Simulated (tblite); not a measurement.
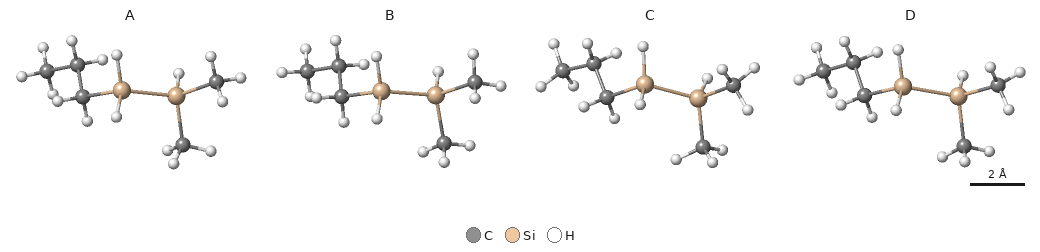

4 geometries from one relaxation of C5H16Si2, in shuffled order. A ball-and-stick model, seen at a tilt.

Method: GFN2-xTB geometry optimisation, gas phase in tblite 0.8.0. 

### Put them in the order of the run, from the start to the converged end.

C, D, A, B. They are steps 0, 51, 87, 158, at +63.5 kJ/mol, +6.71 kJ/mol, +2.27 kJ/mol relative to the last. After 158 geometry steps the energy has fallen by 63.5 kJ/mol. An H atom moves most after the best rigid fit: 0.96 Å. By element the largest moves are H 0.96 Å, Si 0.43 Å, C 0.30 Å. Among the contacts that change: Si–Si 2.210 → 2.324 Å, C–Si 1.860 → 1.906 Å, C–H 1.129 → 1.086 Å, H–Si 1.431 → 1.472 Å. Among the angles between lasting bonds that change: Si–Si–H 107.9° → 113.4°, C–C–Si 107.6° → 112.9°, H–C–H 113.4° → 108.4°. Among other motions, groups turn about C–Si by about 55°, C–Si by about 35°, C–Si by about 30°. Cost: 2.5 s on 1 thread of Arm Neoverse N1 (shared host).
